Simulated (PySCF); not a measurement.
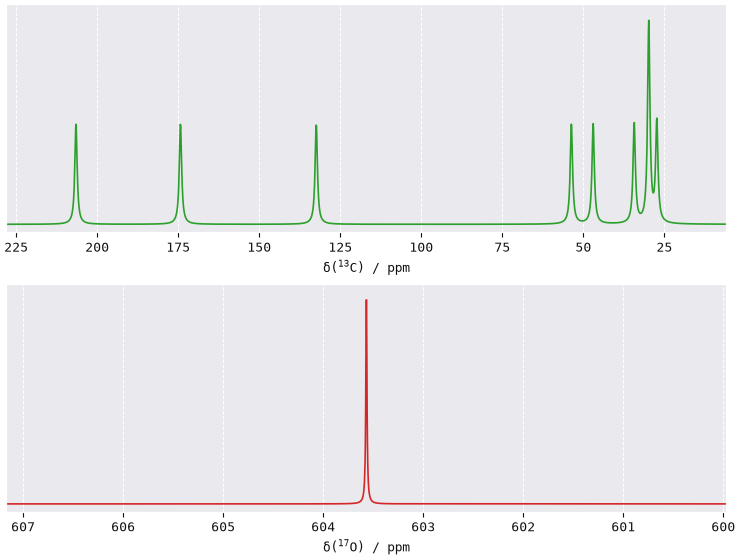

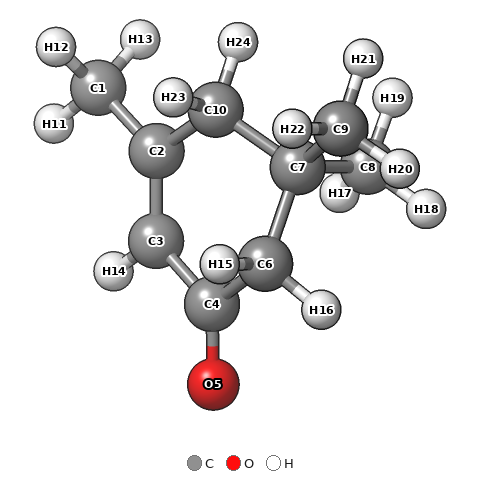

Spectrum and numbered structure of C₉H₁₄O (isophorone), SMILES CC1=CC(=O)CC(C)(C)C1. GIAO shifts, ωB97X-D/pcSseg-1 (IEF-PCM chloroform) with PySCF 2.14.0, at a PBE0-D3(BJ)/def2-SVP geometry (no frequency check), against TMS for ¹³C and H₂O for ¹⁷O computed at the same level (¹⁷O: a single water molecule, while the usual scale starts at liquid water and gives values some tens of ppm lower). fully decoupled, line heights follow the number of nuclei, widths are arbitrary (no quadrupolar broadening); values of one conformer, averaged over nuclei that symmetry, rotation about single bonds or ring flips exchange, these motions taken as fast; other conformers aren't averaged in.

Question: Which atoms give which ¹³C line?

Answer:
```
δ (ppm)  nuclei   atoms
  206.6       1      C4
  174.3       1      C2
  132.4       1      C3
   53.7       1      C6
   47.0       1     C10
   34.3       1      C7
   29.8       2  C8, C9
   27.4       1      C1
```

Question: Where does the ¹⁷O line lie?

Answer: At 603.6 ppm (O5).

The wB97X-D/pcSseg-1 NMR shielding run behind this (24 atoms in its input) took 74 s of wall time on one thread of Arm Neoverse V1, with a peak memory of 1.4 GiB. The host was shared with other jobs, which can slow a run.
